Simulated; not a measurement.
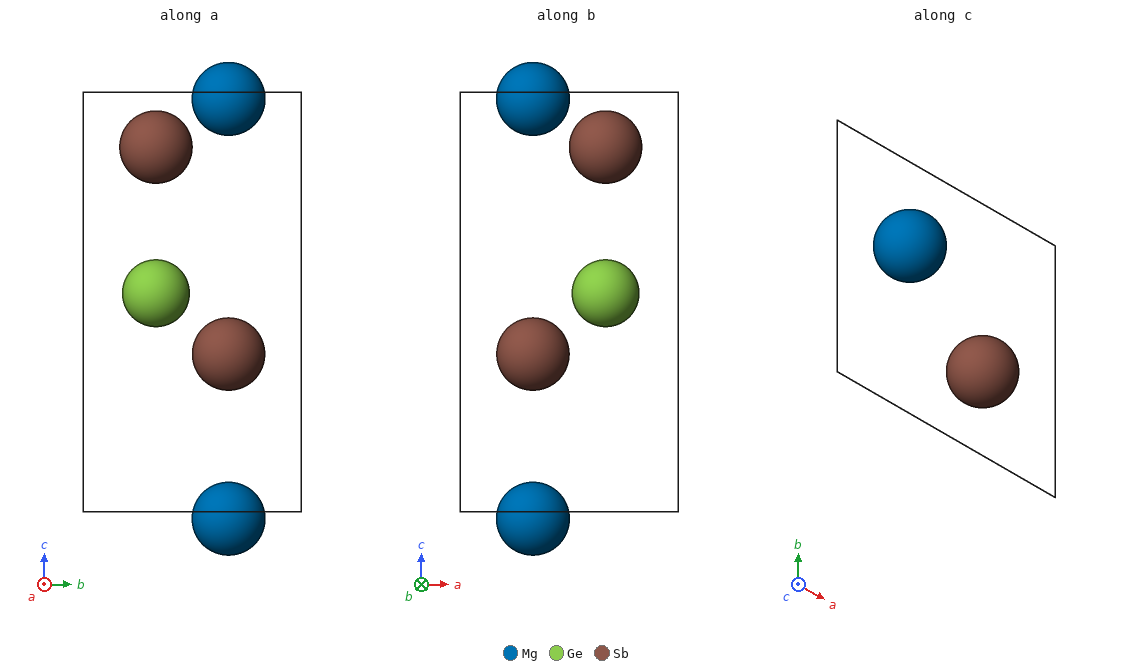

Drawn in the spheres-only manner and seen along the a axis, along the b axis and along the c axis. The edges of the conventional unit cell are marked.

Lattice parameters: a = 4.4542 Å, b = 4.4542 Å, c = 7.4300 Å, α = 90.000°, β = 90.000°, γ = 120.000°.

**Express the structure as a CIF with its space group and independent sites, with free fractional coordinates to two decimals.**

```cif
data_structure
_symmetry_space_group_name_H-M 'P 3 m 1'
_symmetry_Int_Tables_number 156
_cell_length_a 4.4542
_cell_length_b 4.4542
_cell_length_c 7.4300
_cell_angle_alpha 90.000
_cell_angle_beta 90.000
_cell_angle_gamma 120.000
_cell_volume 127.66
loop_
_atom_site_label
_atom_site_type_symbol
_atom_site_symmetry_multiplicity
_atom_site_Wyckoff_symbol
_atom_site_fract_x
_atom_site_fract_y
_atom_site_fract_z
_atom_site_occupancy
Mg1 Mg 1 b 0.3333 0.6667 0.98 1
Ge1 Ge 1 c 0.6667 0.3333 0.52 1
Sb1 Sb 1 b 0.3333 0.6667 0.38 1
Sb2 Sb 1 c 0.6667 0.3333 0.87 1
```

Provenance: a structure type filled with these elements by a generator (whether the compound takes this form wasn't checked). Earlier steps of the study may have refined or changed the cell and positions. It was the input of a calculation with the program.

Timing: the PBE0 single point behind this (4 atoms in its input) took 3.9 min of wall time on 2 threads of Intel Xeon at 2.5 GHz (Skylake/Cascade Lake), with a peak memory of 1.4 GiB. Command: `dft run input.yaml --threads 2 --pin off --max-ram 2211MiB --backend cpu --events-out ev --progress --plain --runs-dir out`. The host was shared, and the program was a development build.
